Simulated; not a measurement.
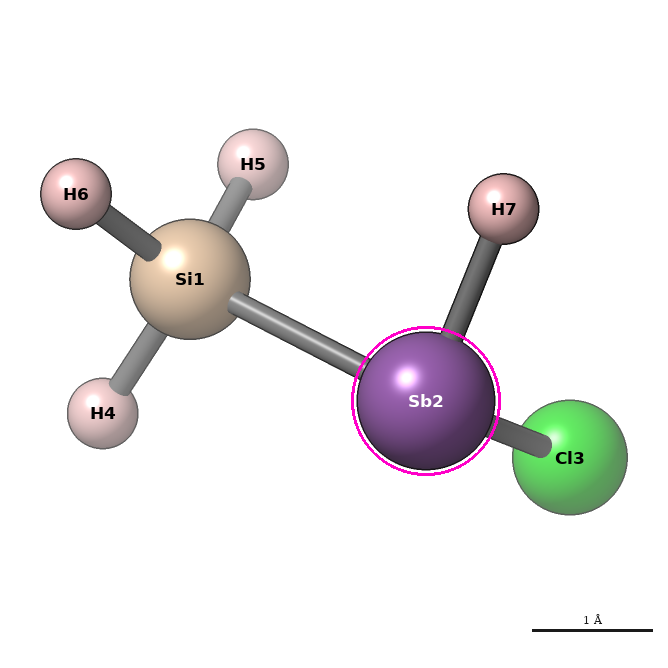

Orthographic view. Atoms fade into the background with distance from the viewer. The geometry was computed by an optimisation with PBE-D4/def2-SVP. No frequency run is at hand to confirm it as a minimum.

Name the neighbours of the circled atom.

The circled atom is Sb2; it is bonded to Si1, Cl3, H7.

Which two atoms are farthest apart in space?

Cl3 and H6, 4.95 Å.

Of Si1 and H6, which is nearer the viewer?

H6; the bond to Si1 points away from the viewer, so it looks shorter than its 1.51 Å.

The run behind this (7 atoms in its input) took 1.6 s of wall time on 4 threads of AMD EPYC 9R45. The host was shared, and the program was a development build.
